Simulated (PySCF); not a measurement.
# C5H7ClN2Si: what the fields show

Input file:

```
{"job": {"kind": "nmr", "xc": "PBE0", "basis": "pcSseg-1"}, "charge": 0, "multiplicity": 1}
Cl     4.377504    -0.491277     0.282993
C      2.639260    -0.826313     0.057150
Si     1.657667     0.791047     0.317377
C     -0.178881     0.390449     0.066964
N     -0.523592    -0.857687    -0.233659
C     -1.809226    -1.115503    -0.403822
C     -2.781301    -0.133404    -0.278130
C     -2.320133     1.137390     0.037992
N     -1.035698     1.395647     0.208901
H      2.377988    -1.603268     0.771977
H      2.529662    -1.235035    -0.944764
H      2.077851     1.785907    -0.670007
H      1.865850     1.279289     1.680938
H     -2.060971    -2.141177    -0.647172
H     -3.829073    -0.343992    -0.417946
H     -2.994506     1.976871     0.159798
```

Launched as:

```sh
OMP_NUM_THREADS=1 python probes_run.py task.json out
```

Geometry: GFN2-xTB.

All numbers below come from PBE0/pcSseg-1, SCF density, gas phase, non-relativistic (PySCF).

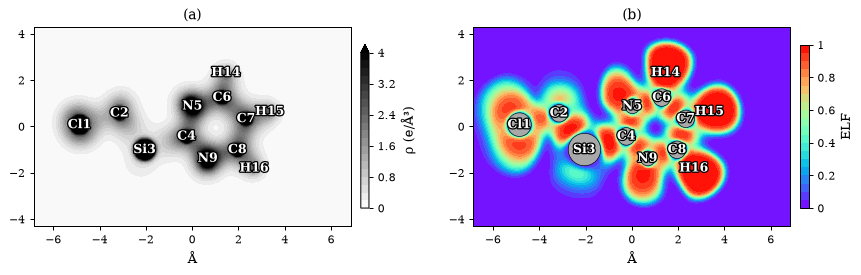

Figure 1. (a) electron density; (b) ELF on the plane of atoms C7, C8 and N9. Grey discs cover the atomic cores in the ELF map.

Describe what can be read from this map.

- Atoms in the plane: Cl, C, Si, N and H.
- C–N (1.32 Å): the density is about 2.5 e/Å³ at the midpoint; the ELF peaks at about 0.90 between the atoms: localised, covalent bonding.
- C–C (1.39 Å): ρ is about 2.1 e/Å³ halfway; the ELF peaks at about 0.95 between the atoms, as expected for a covalent bond.
- C–Cl (1.78 Å): the density is about 1.3 e/Å³ at the midpoint; the ELF peaks at about 0.90 between the atoms (a covalent bond).
- C–Si (1.90 Å): the density is about 0.95 e/Å³ at the midpoint; the ELF peaks at about 1 between the atoms, as expected for a covalent bond.
- C–H (1.08 Å): ρ is about 2.1 e/Å³ halfway; the ELF climbs to about 1 towards the hydrogen, as it does in any bond to H (an ordinary covalent bond to hydrogen).
- The ELF also peaks beside N9, Cl1 and N5, away from the bonds: lone-pair regions.

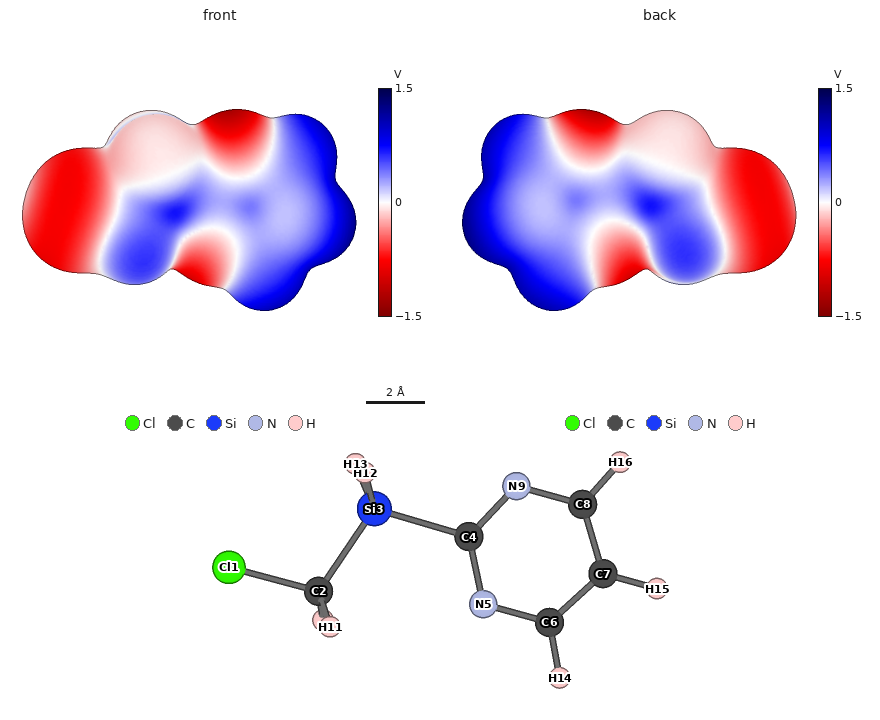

Figure 2. The molecular electrostatic potential painted on the density surface at 0.001 e/bohr³, seen from the front and from behind; the colour scale runs from red (negative) to blue (positive). The bare structure is drawn below in the same view.

Where is the surface potential most negative and most positive?

The most negative region (about −1.2 V, or −28 kcal/mol for a unit charge) lies over N9, the most positive (about +1.2 V, or +28 kcal/mol for a unit charge) over H15. N9 is a likely acceptor of a hydrogen bond.

The PBE0/pcSseg-1 NMR shielding run behind this (16 atoms in its input) took 71 s (wall time) on one thread of Arm Neoverse N1, with a peak memory of 0.82 GiB. The host was shared with other jobs.
